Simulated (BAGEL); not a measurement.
**BrF (bromine fluoride) at HF/STO-3G (density fitting with qzvpp-jkfit)**

Aim: the energy change on altering one bond length of BrF (bromine fluoride) at HF/STO-3G (density fitting with qzvpp-jkfit), from 2 runs. 

The results are computed with BAGEL 1.2.2.

14 further runs of the same task are left out: 8 that didn't finish, 6 set aside as unsound or not needed.

## (1) The system as given

The species is BrF (2 atoms), meant as a singlet with charge 0. As SMILES, `FBr`. Geometry: relaxed at GFN2-xTB.

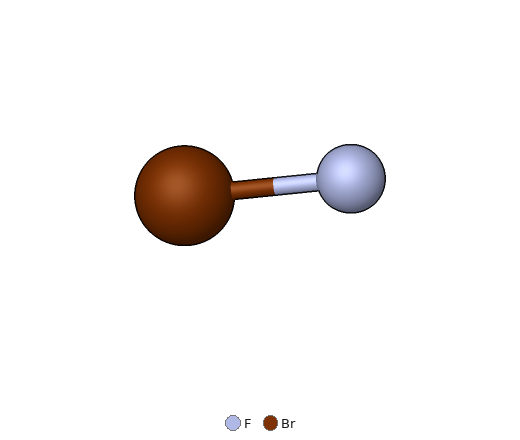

The structure, seen from a chosen angle (fluorine light blue, bromine brown).

## (2) The energy at HF/STO-3G (density fitting with qzvpp-jkfit)

hf.json reads:

```json
{ "bagel": [

{
  "title": "molecule",
  "basis": "sto-3g",
  "df_basis": "qzvpp-jkfit",
  "angstrom": true,
  "geometry": [
    { "atom": "F", "xyz": [       0.000000,       0.000000,       0.000000 ] },
    { "atom": "Br", "xyz": [       0.000000,       0.000000,       1.799940 ] }
  ]
},

{
  "title": "hf"
},

{
  "title": "print",
  "file": "orbitals.molden",
  "orbitals": true
}

]}
```

Started as:

```
$ BAGEL_NUM_THREADS=1 BAGEL hf.json > hf.out
```

The log of the run:

```text
* using 1 threads per process

  ===============================================================
  ===============================================================

  *** Geometry ***

  { "atom" : "F", "xyz" : [      0.000000,      0.000000,      0.000000 ] },
  { "atom" : "Br", "xyz" : [      0.000000,      0.000000,      3.401394 ] },

  Number of auxiliary basis functions:      343

  Since a DF basis is specified, we compute 2- and 3-index integrals:
    o Being stored without compression. Storage requirement is 0.001 GB

  Number of basis functions:       23
  Number of electrons      :       44

    * METHOD: MOLECULE                             0.06

  *** RHF ***

  === Nuclear Repulsion ===
    92.6090988372

      * DIIS with orbital gradients will be used.

  === RHF iteration (sto-3g) ===
      0      -2642.61963258          0.00849575           0.01
      1      -2642.63520680          0.00130284           0.01
      2      -2642.63550029          0.00022995           0.01
      3      -2642.63551167          0.00000625           0.01
      4      -2642.63551168          0.00000016           0.01
      5      -2642.63551168          0.00000001           0.01
      6      -2642.63551168          0.00000000           0.01
    * SCF iteration converged.

    * Permanent dipole moment:
           (    0.000000,    -0.000000,    -0.012737) a.u.

    * METHOD: HF                                   0.10

    * METHOD: PRINT                                0.00

  ===============================================================
```

Run time: 0.28 s. Hardware: 1 thread of Arm Neoverse V2, shared host.

## (3) The distorted shape

calc.json reads:

```json
{ "bagel": [

{
  "title": "molecule",
  "basis": "sto-3g",
  "df_basis": "qzvpp-jkfit",
  "angstrom": true,
  "geometry": [
    { "atom": "F", "xyz": [    0.000000,    0.000000,   -0.899960 ] },
    { "atom": "Br", "xyz": [    0.000000,    0.000000,    1.799940 ] }
  ]
},
{
  "title": "hf"
},
{
  "title": "print",
  "file": "orbitals.molden",
  "orbitals": true
}

]}
```

Started as:

```
$ BAGEL_NUM_THREADS=1 BAGEL calc.json > calc.out
```

The log of the run:

```text
* using 1 threads per process

  ===============================================================
  ===============================================================

  *** Geometry ***

  { "atom" : "F", "xyz" : [      0.000000,      0.000000,     -1.700678 ] },
  { "atom" : "Br", "xyz" : [      0.000000,      0.000000,      3.401394 ] },

  Number of auxiliary basis functions:      343

  Since a DF basis is specified, we compute 2- and 3-index integrals:
    o Being stored without compression. Storage requirement is 0.001 GB

  Number of basis functions:       23
  Number of electrons      :       44

    * METHOD: MOLECULE                             0.05

  *** RHF ***

  === Nuclear Repulsion ===
    61.7396278977

      * DIIS with orbital gradients will be used.

  === RHF iteration (sto-3g) ===
      0      -2642.24289653          0.02021643           0.01
      1      -2642.25797560          0.01894020           0.01
      2      -2642.42725689          0.00086505           0.01
      3      -2642.42740137          0.00011012           0.01
      4      -2642.42740320          0.00001195           0.01
      5      -2642.42740323          0.00000341           0.01
      6      -2642.42740323          0.00000101           0.01
      7      -2642.42740323          0.00000000           0.01
    * SCF iteration converged.

    * Permanent dipole moment:
           (    0.000000,    -0.000000,     0.176627) a.u.

    * METHOD: HF                                   0.11

    * METHOD: PRINT                                0.00

  ===============================================================
```

It took 0.28 s on 1 thread of Arm Neoverse V2, shared host.

## (4) What came out

Level: HF/STO-3G (density fitting with qzvpp-jkfit).

| quantity | value |
| --- | --- |
| first shape: total energy | -2642.63551 Eh |
| first shape: dipole moment | 0.03 D |
| first shape: HOMO energy | -9.13 eV |
| first shape: LUMO energy | 6.83 eV |
| first shape: HOMO–LUMO gap | 15.96 eV |
| distorted shape: total energy | -2642.42740 Eh |
| distorted shape: dipole moment | 0.45 D |
| distorted shape: HOMO energy | -8.12 eV |
| distorted shape: LUMO energy | -0.15 eV |
| distorted shape: HOMO–LUMO gap | 7.98 eV |
| energy change with the F1–Br2 bond stretched from 1.800 to 2.700 Å | 5.663 eV |

In words: One bond (distorted shape) is far stretched, which a spin-restricted single reference describes badly; a broken-symmetry solution may lie lower. With the F1–Br2 bond stretched from 1.800 to 2.700 Å the energy rises by 5.66 eV (546 kJ/mol). The first shape isn't relaxed at this level, so the change isn't measured from a minimum. A restricted reference can't describe the breaking bond well at this length. The minimal basis adds a large error of its own.
